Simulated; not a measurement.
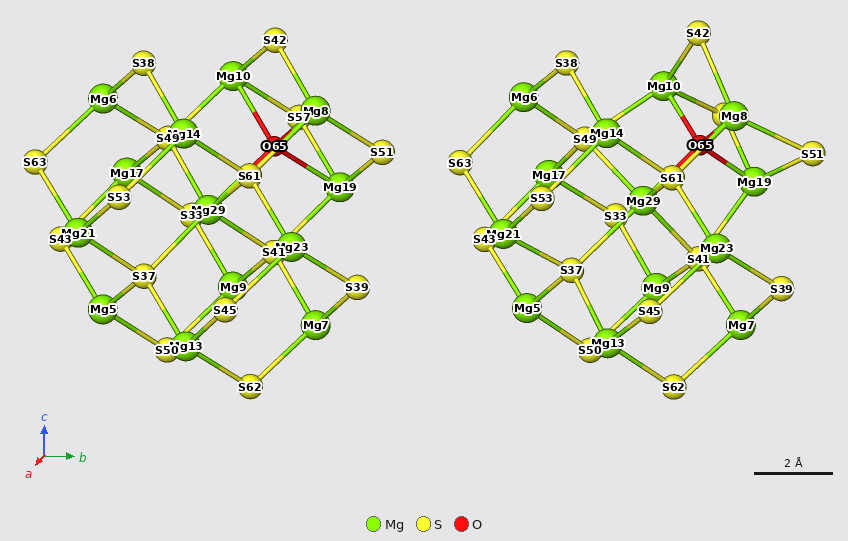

Two geometries of a defect cell of composition Mg32S32O, drawn at one scale. One is the start of a relaxation, the other its converged end. Style: ball-and-stick. Shown: the atoms within 5.0 Å of the atom that moves most (axes of the cell of the calculation (origin shifted)), slightly off an axis.

Level of theory: DFT, PBEsol, PAW, plane waves. Set-up: plane-wave cutoff 420 eV; k-point mesh 1 × 1 × 1; mesh shifted by (0.25, 0.25, 0.25); no spin polarisation; atoms relaxed in a fixed cell; force threshold 0.03 eV/Å; at most 80 steps.

Question: Which geometry has the lower energy?

Answer: The right one is the relaxed one. The largest move is that of Mg29, 0.37 Å along [−1 1 1]. By element the largest moves are Mg 0.37 Å, S 0.20 Å, O 0.08 Å. The cell doesn't change. Some distances before and after: Mg8–O65 2.449 → 2.018 Å, Mg29–O65 2.440 → 2.099 Å, Mg10–O65 2.433 → 2.096 Å, Mg29–S37 2.473 → 2.664 Å. Bond angles that change, for instance: Mg10–S49–Mg29 110.0° → 86.2°, Mg8–S61–Mg29 109.6° → 86.7°, Mg19–S41–Mg29 107.9° → 85.9°. Over 5 geometry steps the energy falls by 1.263 eV per cell of the calculation. The largest force component goes from 0.72 to 0.026 eV/Å. The run took 16 s on 1 × NVIDIA H100 80GB HBM3 with 4 threads of AMD EPYC 7R13 Processor, peak memory 1.3 GiB.
